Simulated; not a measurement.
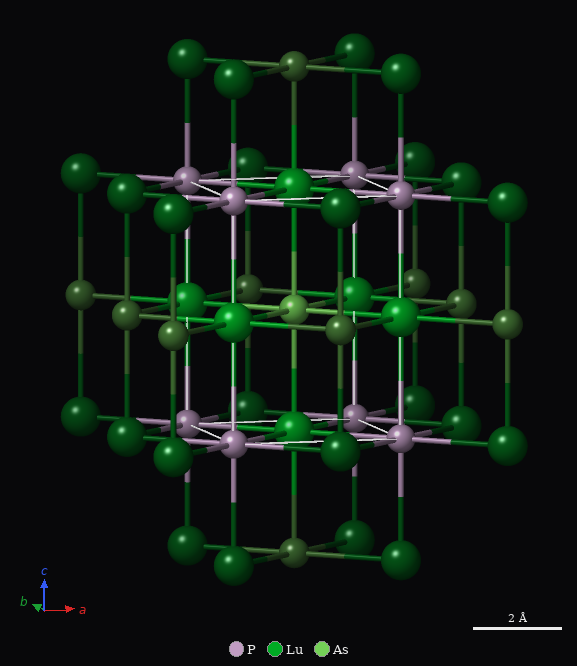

An orthographic ball-and-stick view of the structure, slightly off an axis. The wireframe shows the conventional unit cell. Bonded neighbours in the next cells are drawn too, in fainter colours.

Lu2AsP, space group P4/mmm (No. 123), a = 3.961 Å, b = 3.961 Å, c = 5.597 Å, α = 90.00°, β = 90.00°, γ = 90.00°. The structure was taken from a structure type filled with these elements by a generator (whether the compound takes this form wasn't checked). Earlier steps of the study may have refined or changed the cell and positions. A calculation with the program used it as input.

This one geometry was computed with an electronic-structure code (DFT, plane waves, PAW) at three levels of theory: PBE, r2SCAN and PBE with spin-orbit coupling. It was relaxed beforehand with r2SCAN.

**How does the band gap change with the level of theory?**

All levels give a metal.

**Collect the results in a table.**

| level | cutoff (eV) | k-mesh of the run's cell | gap (eV) | pressure (GPa) |
| --- | --- | --- | --- | --- |
| PBE | 420 | 6×6×6 | metal | 0.6 |
| r2SCAN | 500 | 6×6×6 | metal | -0.1 |
| PBE with spin-orbit coupling | 420 | 6×6×6 | metal | 0.3 |

Gaps are taken on the k-mesh, the band path or extra points of each run.

Timing: 3 timed runs behind this (inputs of 4 atoms) took 19 s to 1.7 min of wall time each, on 2 threads of Arm Neoverse N1. Among them: PBE band structure, 19 s; r2SCAN single point, 30 s. This isn't a like-for-like benchmark. The hosts were shared, so the times are rough. The program was a development build.
